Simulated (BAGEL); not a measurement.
# CH3ClSi (SMILES C[Si]Cl): HF/STO-3G (density fitting with qzvpp-jkfit)

Aim: the vertical singlet–triplet gap of CH3ClSi at HF/STO-3G (density fitting with qzvpp-jkfit), from 2 runs. 

The calculation is run with BAGEL 1.2.2.

3 further runs of the same task are left out: 2 that didn't finish, 1 set aside as unsound or not needed.

## (1) The molecule

CH3ClSi: 6 atoms, total charge 0, spin state singlet. As SMILES, `C[Si]Cl`. The shape is that of a PBE0-D4/def2-TZVP optimisation.

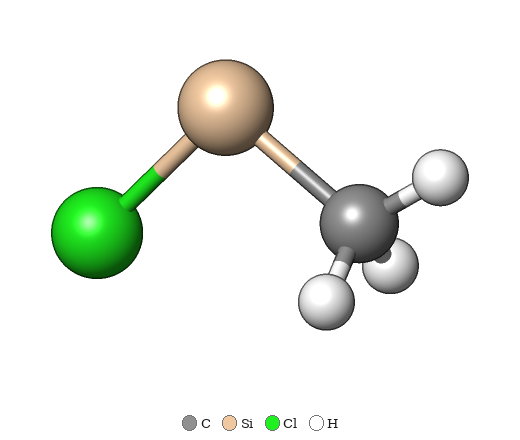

The structure, seen from a chosen angle (carbon grey, silicon light orange, chlorine green, hydrogen white).

## (2) The energy at HF/STO-3G (density fitting with qzvpp-jkfit)

File calc.json:

```json
{ "bagel" : [

{
  "title" : "molecule",
  "basis" : "sto-3g",
  "df_basis" : "qzvpp-jkfit",
  "angstrom" : true,
  "geometry" : [
    { "atom" : "C", "xyz" : [   -0.420900,    0.376200,   -0.177100 ] },
    { "atom" : "Si", "xyz" : [    0.228200,   -0.642100,    1.273100 ] },
    { "atom" : "Cl", "xyz" : [    1.857700,   -1.533900,    0.308500 ] },
    { "atom" : "H", "xyz" : [    0.353800,    1.065800,   -0.531400 ] },
    { "atom" : "H", "xyz" : [   -1.308700,    0.949900,    0.100100 ] },
    { "atom" : "H", "xyz" : [   -0.668100,   -0.280000,   -1.019400 ] }
  ]
},
{
  "title" : "hf"
},
{
  "title" : "print",
  "file" : "orbitals.molden",
  "orbitals" : true
}

]}
```

On the command line:

```bash
$ BAGEL_NUM_THREADS=1 BAGEL calc.json > calc.out
```

Standard output:

```text
* using 1 threads per process

  ===============================================================
  ===============================================================

  *** Geometry ***

  { "atom" : "C", "xyz" : [     -0.795386,      0.710915,     -0.334670 ] },
  { "atom" : "Si", "xyz" : [      0.431236,     -1.213393,      2.405810 ] },
  { "atom" : "Cl", "xyz" : [      3.510544,     -2.898651,      0.582981 ] },
  { "atom" : "H", "xyz" : [      0.668585,      2.014070,     -1.004200 ] },
  { "atom" : "H", "xyz" : [     -2.473085,      1.795051,      0.189162 ] },
  { "atom" : "H", "xyz" : [     -1.262526,     -0.529123,     -1.926387 ] },

  Number of auxiliary basis functions:      385

  Since a DF basis is specified, we compute 2- and 3-index integrals:
    o Being stored without compression. Storage requirement is 0.002 GB

  Number of basis functions:       26
  Number of electrons      :       40

    * METHOD: MOLECULE                             0.09

  *** RHF ***

  === Nuclear Repulsion ===
   128.1532333167

      * DIIS with orbital gradients will be used.

  === RHF iteration (sto-3g) ===
      0       -779.32738086          0.00860833           0.01
      1       -779.35973503          0.00163311           0.01
      2       -779.36064076          0.00043232           0.01
      3       -779.36074541          0.00011236           0.01
      4       -779.36075146          0.00003317           0.01
      5       -779.36075226          0.00000587           0.01
      6       -779.36075228          0.00000095           0.01
      7       -779.36075228          0.00000019           0.01
      8       -779.36075228          0.00000003           0.01
      9       -779.36075228          0.00000001           0.01
    * SCF iteration converged.

    * Permanent dipole moment:
           (    0.981644,    -0.592655,    -0.427932) a.u.

    * METHOD: HF                                   0.17

    * METHOD: PRINT                                0.00

  ===============================================================
```

It took 0.42 s on 1 thread of Arm Neoverse V2, shared host; peak memory 0.081 GiB.

## (3) The triplet

File input.json:

```json
{ "bagel": [

{
  "title": "molecule",
  "basis": "sto-3g",
  "df_basis": "qzvpp-jkfit",
  "angstrom": true,
  "geometry": [
    { "atom": "C", "xyz": [      -0.420900,       0.376200,      -0.177100 ] },
    { "atom": "Si", "xyz": [       0.228200,      -0.642100,       1.273100 ] },
    { "atom": "Cl", "xyz": [       1.857700,      -1.533900,       0.308500 ] },
    { "atom": "H", "xyz": [       0.353800,       1.065800,      -0.531400 ] },
    { "atom": "H", "xyz": [      -1.308700,       0.949900,       0.100100 ] },
    { "atom": "H", "xyz": [      -0.668100,      -0.280000,      -1.019400 ] }
  ]
},

{
  "title": "uhf",
  "nopen": 2
},

{
  "title": "print",
  "file": "orbitals.molden",
  "orbitals": true
}

]}
```

On the command line:

```bash
$ BAGEL_NUM_THREADS=1 BAGEL input.json > input.out
```

Standard output:

```text
* using 1 threads per process

  ===============================================================
  ===============================================================

  *** Geometry ***

  { "atom" : "C", "xyz" : [     -0.795386,      0.710915,     -0.334670 ] },
  { "atom" : "Si", "xyz" : [      0.431236,     -1.213393,      2.405810 ] },
  { "atom" : "Cl", "xyz" : [      3.510544,     -2.898651,      0.582981 ] },
  { "atom" : "H", "xyz" : [      0.668585,      2.014070,     -1.004200 ] },
  { "atom" : "H", "xyz" : [     -2.473085,      1.795051,      0.189162 ] },
  { "atom" : "H", "xyz" : [     -1.262526,     -0.529123,     -1.926387 ] },

  Number of auxiliary basis functions:      385

  Since a DF basis is specified, we compute 2- and 3-index integrals:
    o Being stored without compression. Storage requirement is 0.002 GB

  Number of basis functions:       26
  Number of electrons      :       40

    * METHOD: MOLECULE                             0.09

  *** Open-shell HF ***

  === Nuclear Repulsion ===
   128.1532333167

      * DIIS with orbital gradients will be used.

  === UHF iteration (sto-3g) ===
      0       -779.25254885          0.01686561           0.02
      1       -779.29147245          0.00600750           0.02
      2       -779.29706766          0.00269048           0.02
      3       -779.29906551          0.00157629           0.02
      4       -779.30003425          0.00047066           0.02
      5       -779.30025092          0.00013553           0.03
      6       -779.30029444          0.00004097           0.02
      7       -779.30030259          0.00001230           0.02
      8       -779.30030341          0.00000547           0.02
      9       -779.30030363          0.00000172           0.02
     10       -779.30030365          0.00000052           0.02
     11       -779.30030365          0.00000012           0.02
     12       -779.30030365          0.00000005           0.02
     13       -779.30030365          0.00000002           0.02
     14       -779.30030365          0.00000001           0.02
    * SCF iteration converged.

    * S^2 (UHF) is 2.0020

    * Permanent dipole moment:
           (    1.142882,    -0.529372,    -0.942580) a.u.

    * METHOD: UHF                                  0.41

    * METHOD: PRINT                                0.00

  ===============================================================
```

Run time: 0.64 s. Hardware: 1 thread of Arm Neoverse V2, shared host; peak memory 0.081 GiB.

## (4) What came out

Level: HF/STO-3G (density fitting with qzvpp-jkfit).

```
                                        quantity          value
                           singlet: total energy  -779.36075 Eh
                          singlet: dipole moment         3.11 D
                            singlet: HOMO energy       -7.06 eV
                            singlet: LUMO energy        4.98 eV
                          singlet: HOMO–LUMO gap       12.04 eV
                           triplet: total energy  -779.30030 Eh
                          triplet: dipole moment         4.00 D
                                   triplet: ⟨S²⟩          2.002
vertical energy of the triplet above the singlet       1.645 eV
```

At this shape the triplet lies 1.64 eV (159 kJ/mol) above the singlet. In a minimal basis such a difference can be off by several eV, whatever the method.
